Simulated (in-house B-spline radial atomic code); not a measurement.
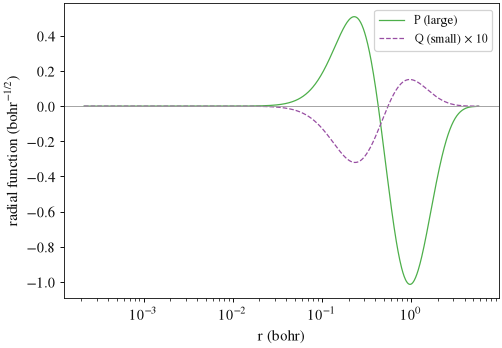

The neptunium ion Np⁶⁺ in the configuration [Rn] 5f1 (open shells shared over both j by 2j + 1). Theory: Dirac-Hartree-Fock, average of configuration, Fermi nucleus, basis-set limit (computed with an in-house B-spline radial code).

The plot shows the large and small radial components of one occupied spinor.

### Which spinor (n, l, j) is it?

It is 5f7/2. The spinor has κ = −4: the large component has l = 3 and 1 radial node (r = 0.430 bohr), the small one has l = 4. The small component carries 0.041 % of the norm; ⟨r⟩ = 1.17 bohr and the eigenvalue is −81.1 eV. The nodes of P give n − l − 1 and its extent picks the shell; Q has as many nodes as P for κ < 0 and one more for κ > 0.

Time and hardware: a run of the calculation behind this took 1.9 s of wall time on one thread (processor not recorded).
